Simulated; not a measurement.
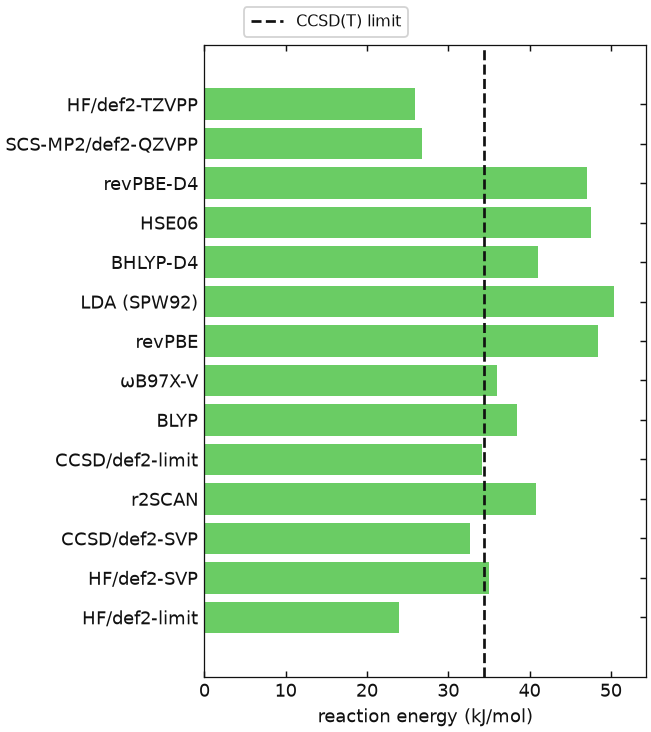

Electronic reaction energy of SnSiH₃Cl₃ (Cl[Si](Cl)(Cl)[SnH3]) + C₂H₇N (CCN) → C₂H₉NSn (CC[NH][SnH3]) + SiHCl₃ (Cl[SiH](Cl)Cl) (SMILES in brackets) at several levels (functionals in def2-TZVPP unless a basis is named), isolated molecules at PBE0-D4 triple-zeta geometries, minima by their frequencies, no zero-point or thermal terms. The line is frozen-core CCSD(T) at the basis limit (MP2 extrapolated from triple and quadruple zeta, plus CCSD(T) less MP2 in a smaller set). No dispersion term is added to HSE06, revPBE, BLYP and r2SCAN. The distance of SCS-MP2/def2-QZVPP, CCSD/def2-SVP and HF/def2-SVP to the limit includes basis error. Core potentials past Kr.

Which level comes closest to the line (CCSD(T) limit), and which misses most?

Closest CCSD/def2-limit (34.1 kJ/mol), against 34.4 kJ/mol; farthest LDA (SPW92) (50.3 kJ/mol).

What range do the values span, the line included?

From 24.0 kJ/mol (HF/def2-limit) to 50.3 kJ/mol (LDA (SPW92)).

Caveats: outer-core shells are correlated without core-valence functions, which makes the correlated values less sure; spin-orbit coupling is left out, and with Sn it can shift these values; one conformer of each flexible molecule.
